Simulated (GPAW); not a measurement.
# Eigenchannels: Sn chain with a Zn atom on top of one atom

The transmission of a Sn chain with a Zn atom on top of one atom is taken apart here into eigenchannels, independent ways through the junction (PBE in GPAW, DZP basis). They are numbered by size at each energy, so that one number can stand for different waves at different energies. The atoms stand where they were built, without relaxation. Spin–orbit coupling is left out. Both spins are treated alike.

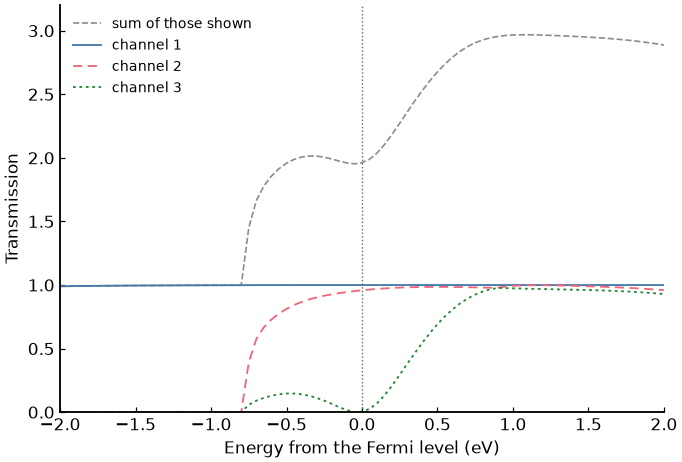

At the Fermi level channel 1, channel 2 and channel 3 pass 1.00, 0.96 and 0.00 of an electron wave for each spin. In this window channel 2 passes more than a tenth only from −0.75 eV on. The leads are straight, evenly spaced chains, which a free chain of such atoms needn't be.

Unless a measurement is named, the values are calculated.

Measured cost: 82 s on 1 thread of Arm Neoverse N1, shared host (GPAW, transmission, PBE, LCAO, ZnSn11, 12 atoms, k-mesh 1×1×3, basis dzp, transverse mesh 1×1).
